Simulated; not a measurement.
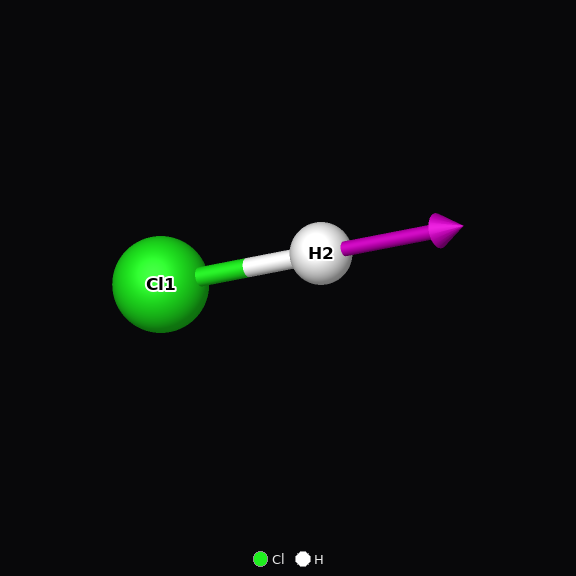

The arrows show one normal mode. Harmonic vibrations computed with RKS PBE0-D4/def2-TZVP at a stationary point of the same level.

What kind of motion is it?

Mostly Cl–H stretching.

At what wavenumber does it lie?

2996 cm⁻¹; it is mode 1 of 1 counted from the lowest.

The PBE0-D4/def2-TZVP vibrational analysis behind this (2 atoms in its input) needed 2.6 s (wall time) on 4 threads of Intel Xeon at 2.5 GHz. The host was shared, and the program was a development build.
